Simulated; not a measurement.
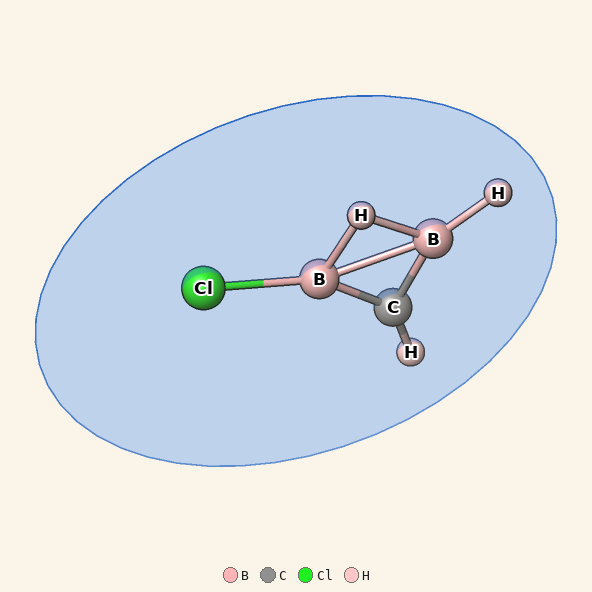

All proper rotation axes (lines) and mirror planes (discs) of the structure are drawn in. Atoms fade into the background with distance from the viewer. The computed structure is the end point of a PBE-D4/def2-SVP optimisation. No frequency run is at hand to confirm it as a minimum.

> Name the symmetry elements and the point group.

It has 1 mirror plane. Point group Cs. The group has 2 operations. The geometry is achiral, and symmetry allows a dipole moment.

Run time: the run behind this (7 atoms in its input) took 12 s on 2 threads of Intel Xeon Platinum 8488C. The host was shared with other jobs. The program was a development build.
